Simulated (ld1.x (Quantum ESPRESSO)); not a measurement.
# Pseudopotential generation for ruthenium: PAW, PBEsol, part 2 of 2

Aim: build the potential from the settings below, then test how well it stands in for the atom: other configurations, scattering, ghost states and the plane-wave cutoff that it needs.

ld1.x (Quantum ESPRESSO) 7.5; PBEsol, scalar-relativistic. The steps go on from the part before.

## 3. Testing the new file in other configurations

Contents of Ru.test.in:

```
 &input
   title='Ru', zed=44., rel=1, dft='PBESOL', iswitch=2,
   config='[Kr] 4d7 5s0 5p0'
 /
 &test
   file_pseudo='Ru.UPF', nconf=8,
   configts(1)='4s2 4p6 4d7 5s0 5p0',
   configts(2)='4s2 4p6 4d7 5s1 5p0',
   configts(3)='4s2 4p6 4d6 5s0 5p0',
   configts(4)='4s2 4p6 4d5 5s0 5p0',
   configts(5)='4s2 4p5 4d7 5s1 5p0',
   configts(6)='4s2 4p6 4d6 5s1 5p1',
   configts(7)='4s2 4p6 4d7.5 5s0.5 5p0',
   configts(8)='4s2 4p6 4d7 5s0 5p1'
 /
```

Launch:

```bash
$ ld1.x < Ru.test.in > Ru.test.out
```

Ru.test.out, the pseudopotential blocks:

```text
     ---------------------- Testing the pseudopotential ----------------------

     Ru
     scalar relativistic calculation

     atomic number is 44.00   valence charge is 16.00
     dft =SLA  PW   PSX  PSC   lsd =0 sic =0 latt =0  beta=0.20 tr2=1.0E-14
     mesh =1233 r(mesh) = 101.06970 xmin = -7.00 dx = 0.01250

     n l     nl             e AE (Ry)        e PS (Ry)    De AE-PS (Ry)
     1 0     4S   1( 2.00)       -6.15206       -6.15206       -0.00000
     2 1     4P   1( 6.00)       -3.95459       -3.95459        0.00000
     3 2     4D   1( 7.00)       -0.92212       -0.92212        0.00000
     2 0     5S   1( 0.00)       -0.76879       -0.76879       -0.00000
     3 1     5P   1( 0.00)       -0.44196       -0.44196       -0.00000

     eps = 8.9E-16  iter =  4

     Etot =   -9056.333607 Ry,   -4528.166804 Ha, -123217.695881 eV
     Etotps =  -425.770482 Ry,    -212.885241 Ha,   -5792.902517 eV

     Ekin =     261.081156 Ry,     130.540578 Ha,    3552.190084 eV
     Encl =    -577.962063 Ry,    -288.981032 Ha,   -7863.574469 eV
     Ehrt =     152.869041 Ry,      76.434520 Ha,    2079.889255 eV
     Ecxc =    -261.758615 Ry,    -130.879307 Ha,   -3561.407386 eV
     (Ecc =     -18.152713 Ry,      -9.076357 Ha,    -246.980247 eV)

     ---------------------- End of pseudopotential test ----------------------

     ---------------------- Testing the pseudopotential ----------------------

     Ru
     scalar relativistic calculation

     atomic number is 44.00   valence charge is 16.00
     dft =SLA  PW   PSX  PSC   lsd =0 sic =0 latt =0  beta=0.20 tr2=1.0E-14
     mesh =1233 r(mesh) = 101.06970 xmin = -7.00 dx = 0.01250

     n l     nl             e AE (Ry)        e PS (Ry)    De AE-PS (Ry)
     1 0     4S   1( 2.00)       -5.60902       -5.60819       -0.00083
     2 1     4P   1( 6.00)       -3.40883       -3.40814       -0.00069
     3 2     4D   1( 7.00)       -0.38341       -0.38298       -0.00042
     2 0     5S   1( 1.00)       -0.31370       -0.31377        0.00007
     3 1     5P   1( 0.00)       -0.06357       -0.06358        0.00001

     eps = 1.5E-15  iter = 18

     Etot =   -9056.870064 Ry,   -4528.435032 Ha, -123224.994752 eV
     Etotps =  -426.307071 Ry,    -213.153535 Ha,   -5800.203184 eV
     dEtot_ae =      -0.536457 Ry
     dEtot_ps =      -0.536589 Ry,   Delta E=       0.000132 Ry

     Ekin =     261.653907 Ry,     130.826954 Ha,    3559.982768 eV
     Encl =    -587.234154 Ry,    -293.617077 Ha,   -7989.727686 eV
     Ehrt =     161.327541 Ry,      80.663770 Ha,    2194.973013 eV
     Ecxc =    -262.054366 Ry,    -131.027183 Ha,   -3565.431279 eV
     (Ecc =     -18.152713 Ry,      -9.076357 Ha,    -246.980247 eV)

     ---------------------- End of pseudopotential test ----------------------

     ---------------------- Testing the pseudopotential ----------------------

     Ru
     scalar relativistic calculation

     atomic number is 44.00   valence charge is 16.00
     dft =SLA  PW   PSX  PSC   lsd =0 sic =0 latt =0  beta=0.20 tr2=1.0E-14
     mesh =1233 r(mesh) = 101.06970 xmin = -7.00 dx = 0.01250

     n l     nl             e AE (Ry)        e PS (Ry)    De AE-PS (Ry)
     1 0     4S   1( 2.00)       -7.08712       -7.07456       -0.01255  !
     2 1     4P   1( 6.00)       -4.87726       -4.86679       -0.01047  !
     3 2     4D   1( 6.00)       -1.77344       -1.76742       -0.00602  !
     2 0     5S   1( 0.00)       -1.39537       -1.39499       -0.00038
     3 1     5P   1( 0.00)       -0.97839       -0.97776       -0.00064

     eps = 2.5E-15  iter = 14

     Etot =   -9054.997085 Ry,   -4527.498543 Ha, -123199.511572 eV
     Etotps =  -424.436600 Ry,    -212.218300 Ha,   -5774.754135 eV
     dEtot_ae =       1.336522 Ry
     dEtot_ps =       1.333881 Ry,   Delta E=       0.002641 Ry

     Ekin =     261.132617 Ry,     130.566309 Ha,    3552.890253 eV
     Encl =    -564.376579 Ry,    -282.188289 Ha,   -7678.734539 eV
     Ehrt =     139.806914 Ry,      69.903457 Ha,    1902.169974 eV
     Ecxc =    -260.999553 Ry,    -130.499777 Ha,   -3551.079824 eV
     (Ecc =     -18.152713 Ry,      -9.076357 Ha,    -246.980247 eV)

     ---------------------- End of pseudopotential test ----------------------

     ---------------------- Testing the pseudopotential ----------------------

     Ru
     scalar relativistic calculation

     atomic number is 44.00   valence charge is 16.00
     dft =SLA  PW   PSX  PSC   lsd =0 sic =0 latt =0  beta=0.20 tr2=1.0E-14
     mesh =1233 r(mesh) = 101.06970 xmin = -7.00 dx = 0.01250

     n l     nl             e AE (Ry)        e PS (Ry)    De AE-PS (Ry)
     1 0     4S   1( 2.00)       -8.15722       -8.12885       -0.02837  !
     2 1     4P   1( 6.00)       -5.92860       -5.90443       -0.02416  !
     3 2     4D   1( 5.00)       -2.74396       -2.72977       -0.01419  !
     2 0     5S   1( 0.00)       -2.10337       -2.10137       -0.00200
     3 1     5P   1( 0.00)       -1.60530       -1.60233       -0.00297

     eps = 1.1E-15  iter = 14

     Etot =   -9052.747344 Ry,   -4526.373672 Ha, -123168.902276 eV
     Etotps =  -422.196790 Ry,    -211.098395 Ha,   -5744.279964 eV
     dEtot_ae =       3.586264 Ry
     dEtot_ps =       3.573692 Ry,   Delta E=       0.012572 Ry

     Ekin =     260.321616 Ry,     130.160808 Ha,    3541.856019 eV
     Encl =    -548.331583 Ry,    -274.165791 Ha,   -7460.431243 eV
     Ehrt =     125.879051 Ry,      62.939525 Ha,    1712.671734 eV
     Ecxc =    -260.065874 Ry,    -130.032937 Ha,   -3538.376474 eV
     (Ecc =     -18.152713 Ry,      -9.076357 Ha,    -246.980247 eV)

     ---------------------- End of pseudopotential test ----------------------

     ---------------------- Testing the pseudopotential ----------------------

     Ru
     scalar relativistic calculation

     atomic number is 44.00   valence charge is 16.00
     dft =SLA  PW   PSX  PSC   lsd =0 sic =0 latt =0  beta=0.20 tr2=1.0E-14
     mesh =1233 r(mesh) = 101.06970 xmin = -7.00 dx = 0.01250

     n l     nl             e AE (Ry)        e PS (Ry)    De AE-PS (Ry)
     1 0     4S   1( 2.00)       -6.54753       -6.52521       -0.02233  !
     2 1     4P   1( 5.00)       -4.32449       -4.30607       -0.01842  !
     3 2     4D   1( 7.00)       -1.20050       -1.19057       -0.00993  !
     2 0     5S   1( 1.00)       -0.87998       -0.87987       -0.00011
     3 1     5P   1( 0.00)       -0.51688       -0.51642       -0.00046

     eps = 6.8E-15  iter = 18

     Etot =   -9053.021886 Ry,   -4526.510943 Ha, -123172.637621 eV
     Etotps =  -422.465674 Ry,    -211.232837 Ha,   -5747.938313 eV
     dEtot_ae =       3.311721 Ry
     dEtot_ps =       3.304808 Ry,   Delta E=       0.006913 Ry

     Ekin =     259.651571 Ry,     129.825785 Ha,    3532.739592 eV
     Encl =    -569.034953 Ry,    -284.517476 Ha,   -7742.114945 eV
     Ehrt =     148.074691 Ry,      74.037345 Ha,    2014.658804 eV
     Ecxc =    -261.156983 Ry,    -130.578491 Ha,   -3553.221764 eV
     (Ecc =     -18.152713 Ry,      -9.076357 Ha,    -246.980247 eV)

     ---------------------- End of pseudopotential test ----------------------

     ---------------------- Testing the pseudopotential ----------------------

     Ru
     scalar relativistic calculation

     atomic number is 44.00   valence charge is 16.00
     dft =SLA  PW   PSX  PSC   lsd =0 sic =0 latt =0  beta=0.20 tr2=1.0E-14
     mesh =1233 r(mesh) = 101.06970 xmin = -7.00 dx = 0.01250

     n l     nl             e AE (Ry)        e PS (Ry)    De AE-PS (Ry)
     1 0     4S   1( 2.00)       -5.96778       -5.95730       -0.01048  !
     2 1     4P   1( 6.00)       -3.75684       -3.74819       -0.00865  !
     3 2     4D   1( 6.00)       -0.67267       -0.66804       -0.00463
     2 0     5S   1( 1.00)       -0.45683       -0.45707        0.00024
     3 1     5P   1( 1.00)       -0.15451       -0.15448       -0.00003

     eps = 3.1E-15  iter = 21

     Etot =   -9056.452625 Ry,   -4528.226313 Ha, -123219.315205 eV
     Etotps =  -425.892097 Ry,    -212.946049 Ha,   -5794.557182 eV
     dEtot_ae =      -0.119018 Ry
     dEtot_ps =      -0.121616 Ry,   Delta E=       0.002598 Ry

     Ekin =     262.412984 Ry,     131.206492 Ha,    3570.310525 eV
     Encl =    -583.062373 Ry,    -291.531186 Ha,   -7932.967716 eV
     Ehrt =     156.400660 Ry,      78.200330 Ha,    2127.939386 eV
     Ecxc =    -261.643368 Ry,    -130.821684 Ha,   -3559.839377 eV
     (Ecc =     -18.152713 Ry,      -9.076357 Ha,    -246.980247 eV)

     ---------------------- End of pseudopotential test ----------------------

     ---------------------- Testing the pseudopotential ----------------------

     Ru
     scalar relativistic calculation

     atomic number is 44.00   valence charge is 16.00
     dft =SLA  PW   PSX  PSC   lsd =0 sic =0 latt =0  beta=0.20 tr2=1.0E-14
     mesh =1233 r(mesh) = 101.06970 xmin = -7.00 dx = 0.01250

     n l     nl             e AE (Ry)        e PS (Ry)    De AE-PS (Ry)
     1 0     4S   1( 2.00)       -5.50091       -5.50378        0.00287
     2 1     4P   1( 6.00)       -3.30512       -3.30734        0.00222
     3 2     4D   1( 7.50)       -0.30339       -0.30425        0.00086
     2 0     5S   1( 0.50)       -0.28024       -0.27994       -0.00031
     3 1     5P   1( 0.00)       -0.04746       -0.04732       -0.00014

     eps = 3.0E-15  iter = 18

     Etot =   -9056.893095 Ry,   -4528.446548 Ha, -123225.308099 eV
     Etotps =  -426.330230 Ry,    -213.165115 Ha,   -5800.518276 eV
     dEtot_ae =      -0.559488 Ry
     dEtot_ps =      -0.559748 Ry,   Delta E=       0.000260 Ry

     Ekin =     261.148500 Ry,     130.574250 Ha,    3553.106349 eV
     Encl =    -588.079553 Ry,    -294.039776 Ha,   -8001.229924 eV
     Ehrt =     162.787341 Ry,      81.393671 Ha,    2214.834612 eV
     Ecxc =    -262.186519 Ry,    -131.093259 Ha,   -3567.229312 eV
     (Ecc =     -18.152713 Ry,      -9.076357 Ha,    -246.980247 eV)

     ---------------------- End of pseudopotential test ----------------------

     ---------------------- Testing the pseudopotential ----------------------

     Ru
     scalar relativistic calculation

     atomic number is 44.00   valence charge is 16.00
     dft =SLA  PW   PSX  PSC   lsd =0 sic =0 latt =0  beta=0.20 tr2=1.0E-14
     mesh =1233 r(mesh) = 101.06970 xmin = -7.00 dx = 0.01250

     n l     nl             e AE (Ry)        e PS (Ry)    De AE-PS (Ry)
     1 0     4S   1( 2.00)       -5.72819       -5.72776       -0.00043
     2 1     4P   1( 6.00)       -3.52916       -3.52881       -0.00034
     3 2     4D   1( 7.00)       -0.49827       -0.49812       -0.00016
     2 0     5S   1( 0.00)       -0.39329       -0.39329        0.00000
     3 1     5P   1( 1.00)       -0.12630       -0.12630        0.00001

     eps = 5.2E-15  iter = 15

     Etot =   -9056.611397 Ry,   -4528.305699 Ha, -123221.475407 eV
     Etotps =  -426.048338 Ry,    -213.024169 Ha,   -5796.682937 eV
     dEtot_ae =      -0.277790 Ry
     dEtot_ps =      -0.277856 Ry,   Delta E=       0.000066 Ry

     Ekin =     261.417676 Ry,     130.708838 Ha,    3556.768680 eV
     Encl =    -584.967418 Ry,    -292.483709 Ha,   -7958.887175 eV
     Ehrt =     159.452128 Ry,      79.726064 Ha,    2169.456716 eV
     Ecxc =    -261.950724 Ry,    -130.975362 Ha,   -3564.021158 eV
     (Ecc =     -18.152713 Ry,      -9.076357 Ha,    -246.980247 eV)

     ---------------------- End of pseudopotential test ----------------------
```

Excitation and ionisation energies from 4s2 4p6 4d7 5s0 5p0, with the error of the potential.

| valence configuration | charge | ΔE all-electron (eV) | error AE − PS (meV) |
| --- | --- | --- | --- |
| 4s2 4p6 4d7 5s1 5p0 | 0 | -7.299 | +1.8 |
| 4s2 4p6 4d6 5s0 5p0 | +2 | 18.184 | +36 |
| 4s2 4p6 4d5 5s0 5p0 | +3 | 48.794 | +171 |
| 4s2 4p5 4d7 5s1 5p0 | +1 | 45.058 | +94 |
| 4s2 4p6 4d6 5s1 5p1 | 0 | -1.619 | +35 |
| 4s2 4p6 4d7.5 5s0.5 5p0 | 0 | -7.612 | +3.5 |
| 4s2 4p6 4d7 5s0 5p1 | 0 | -3.780 | +0.9 |

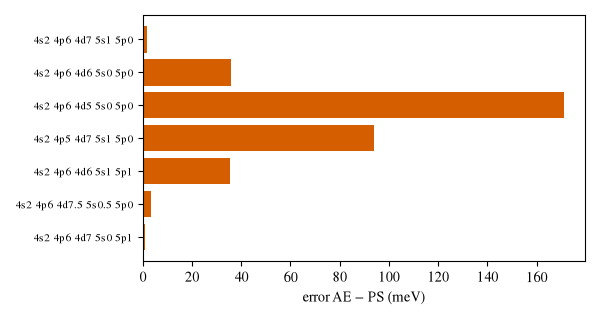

Error of the potential in each test configuration.

## 4. Logarithmic derivatives

Taken from the files of the generation run. The phase is arctan(r·u′/u) with u = r·R, unwrapped, with energies in Ry. A pole is an energy at which the radial function vanishes at the test radius. The pseudo phase is shifted by a multiple of π to meet the all-electron one at the reference energy. Levels narrower than the energy grid can be missing from the poles. Left out: p, d, where the overlap operator is not positive , so their phases aren't trusted. The last column is the largest difference on the grid between −1 and +1 Ry.

| channel | radius (bohr) | reference (Ry) | poles AE | poles PS | window around the reference with phases within 0.05 rad (Ry) | largest difference near zero (rad) |
| --- | --- | --- | --- | --- | --- | --- |
| s | 2.19 | -0.77 | -6.04, 4.35 | -6.04, 4.31 | the whole range | 0.000 |

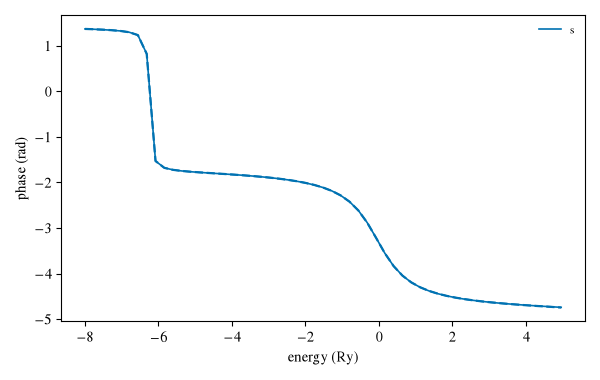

All-electron (solid) and pseudo (dashed) phases against energy.

## 5. Plane-wave convergence, by spherical Bessel functions

This step uses the generator's waves and projectors in a separate script. Basis: spherical Bessel functions vanishing at 20 bohr, q² up to the cutoff; potential fixed at the reference.

No cutoffs are read. The overlap operator is not positive in p, d (lowest eigenvalue -1.286), so the test is not defined there. The ghost test is not conclusive.

## 6. Results

What follows sums up all 2 parts.

| quantity | value |
| --- | --- |
| cutoffs | not determined |
| bound ghosts | not determined |
| largest test error (AE − PS) | +171 meV, for 4s2 4p6 4d5 5s0 5p0 |
| largest phase difference near zero energy, channels read | 0.000 rad |
| lowest eigenvalue of the overlap (Bessel basis) | -1.286 (d) |
| density cutoff estimated by the generator | 191 Ry |

In words: The overlap operator is not positive definite in p, d, so a plane-wave run would break down once the basis is large enough. The worst unpolarised test, 4s2 4p6 4d5 5s0 5p0, is off by 171 meV on 48.8 eV; by total energies transferability rates as poor. That test lies far up in energy; among those under 40 eV, nearer to bonding, the largest error is 36 meV. No cutoffs are read. Ghosts could not be judged. Near zero energy the phases of the channels with partial waves that could be evaluated agree within 0.001 rad. All of this concerns the isolated atom, not yet a solid.

Time and hardware: the calculation behind this needed 1.8 s (wall time) on one thread (processor not recorded).
